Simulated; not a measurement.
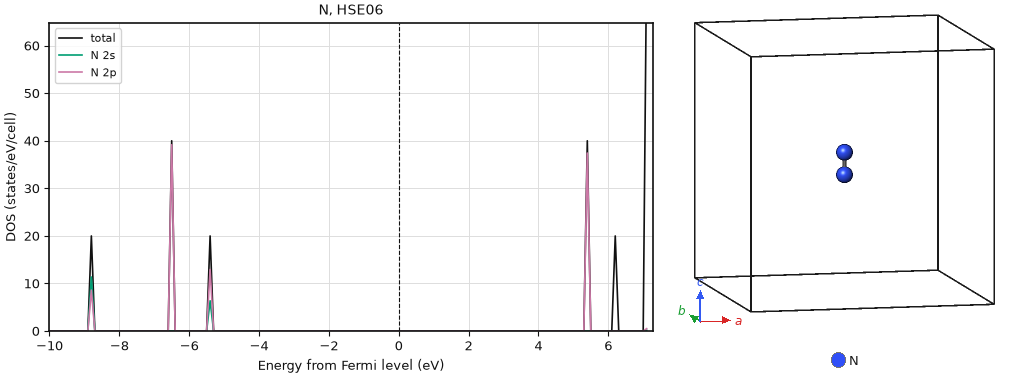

Density of states, beside the structure. Energies are counted from the Fermi level. The partial curves are projected on Löwdin-orthogonalised atomic shells; they sum to less than the total at higher energies, where shells without a projector contribute.

Structure: N (molecule), 2 atoms in the cell, molecule type.

Method: DFT HSE06, scalar-relativistic, plane waves, PAW, no spin polarisation, one k point, Γ, Gaussian smearing of 0.01 eV.

### Is there a gap at the Fermi level, and how wide?

There is a gap; over the k points computed it is 10.88 eV.

### Which states form the top of the valence band?

By projected weight, the top eV of the valence band is N 2p (65 %) and N 2s (35 %).

The HSE06 single point behind this (2 atoms in its input) took 17 s of wall time on 4 threads (processor not recorded). The program was a development build.
